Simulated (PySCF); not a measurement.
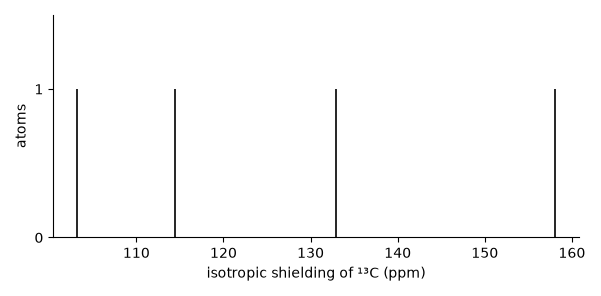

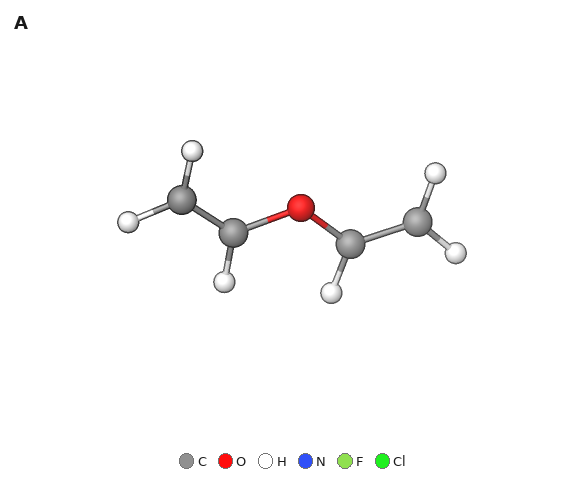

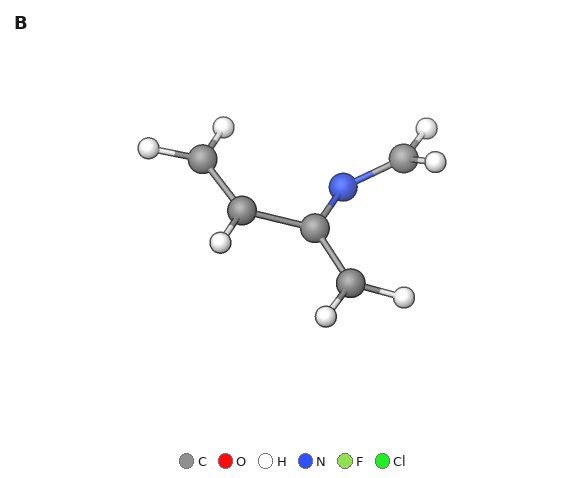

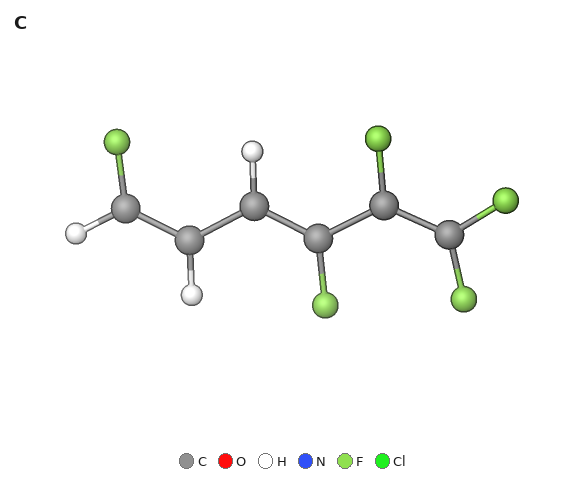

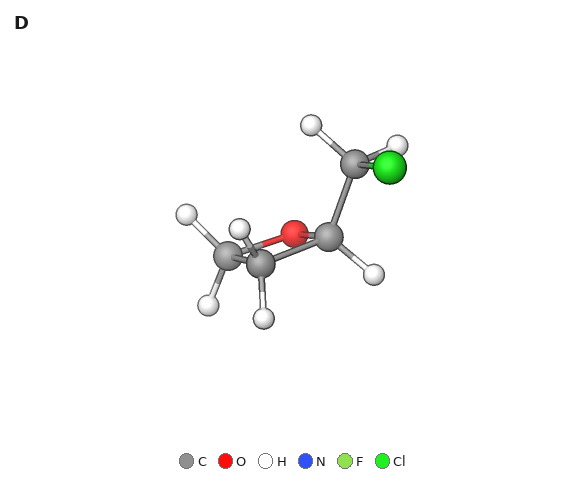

The sticks are computed shieldings of one of the molecules, for one fixed geometry (PBE0-D3(BJ)/def2-SVP) with near-equal lines merged to their mean. Low shielding means a high chemical shift. Method: GIAO PBE0/pcSseg-1 NMR shielding, non-relativistic, IEF-PCM water (PySCF 2.14.0).

Match the spectrum to a structure.

Answer. D, `ClC[C@H]1CCO1`. Its 4 C atoms give lines at 103.2, 114.5, 132.9, 158.0 ppm.

Time and hardware: 4 timed runs behind this (PBE0/pcSseg-1 NMR shielding; inputs of 11 to 14 atoms) needed 6.3 to 20 s of wall time each, on one thread of various AMD EPYC and Intel Xeon processors. The hosts were shared, so the times are rough.
